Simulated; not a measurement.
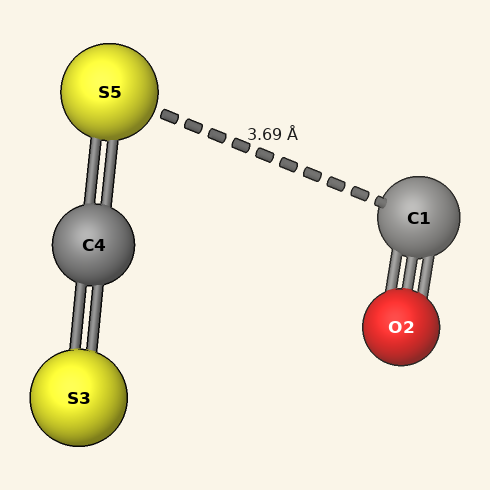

Two molecules or ions; the broken line marks their closest contact (measured against van der Waals radii). The geometry was computed by an optimisation with PBE0-D4/def2-TZVP. No frequency run is at hand to confirm it as a minimum. Program: an electronic-structure code.

> Which two species are they?

CO and CS2 (`S=C=S.[C-]#[O+]`).

Give the counterpoise-corrected interaction energy (kcal/mol, monomers kept as in the pair) with CCSD(T)/CBS (MP2 limit from def2-TZVPPD and def2-QZVPPD plus CCSD(T) − MP2).

| level | interaction energy (kcal/mol) |
| --- | --- |
| CCSD(T)/CBS (MP2 limit from def2-TZVPPD and def2-QZVPPD plus CCSD(T) − MP2) | −0.9 |
